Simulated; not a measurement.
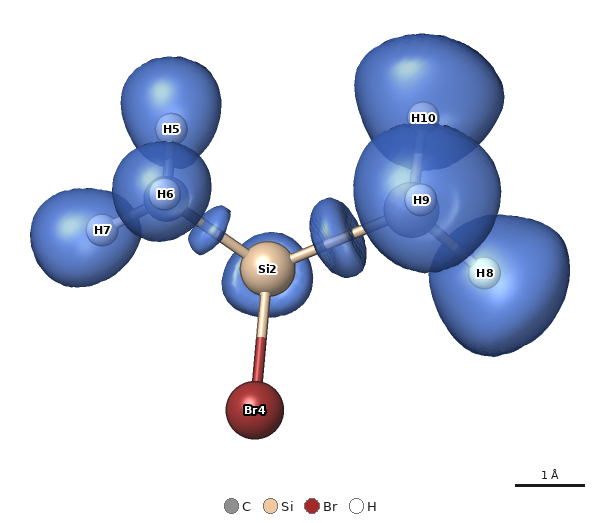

Figure 1: CH6BrSi2 (SMILES C[Si]([SiH3])Br) (doublet). Isosurface of the ELF at 0.9 (blue), seen across its widest extent. Core shells and regions of very low density are left out.

Geometry: PBE0-D4/def2-TZVP.

The calculation used an electronic-structure code, UKS PBE0-D4/def2-TZVPP.

| atom | x (Å) | y (Å) | z (Å) |
| --- | --- | --- | --- |
| C | -0.7020 | 1.4090 | -0.8210 |
| Si | -0.3990 | -0.4382 | -0.7415 |
| Si | 1.1861 | -1.1176 | 0.8362 |
| Br | -2.3358 | -1.4532 | -0.2571 |
| H | 0.2318 | 1.9282 | -1.0516 |
| H | -1.0800 | 1.7754 | 0.1375 |
| H | -1.4343 | 1.6464 | -1.5951 |
| H | 1.3074 | -2.5968 | 0.7881 |
| H | 0.8110 | -0.7000 | 2.2164 |
| H | 2.4980 | -0.5044 | 0.4909 |

**Describe the localisation domains.**

The surface consists of one region between bonded C–Si atoms (shared pairs), one region between bonded Si–Si atoms (shared pairs), six regions around hydrogen nuclei and one lobe on Si, pointing away from the bonds (non-bonding electrons).

Values along some short contacts:
C–Si (1.87 Å): the ELF peaks at about 0.95 between the atoms (a shared electron pair). Si–Br (2.24 Å): the ELF peaks at about 0.85 between the atoms: a shared but strongly polarised pair.

The PBE0-D4/def2-TZVPP single point behind this (10 atoms in its input) needed 12 s of wall time on 2 threads of AMD EPYC 7R13. Launch command: `dft run in.yaml --threads 2 --pin off --events-out ev --progress --plain --max-ram 22528MiB --backend cpu`. The host was shared, and the program was a development build.
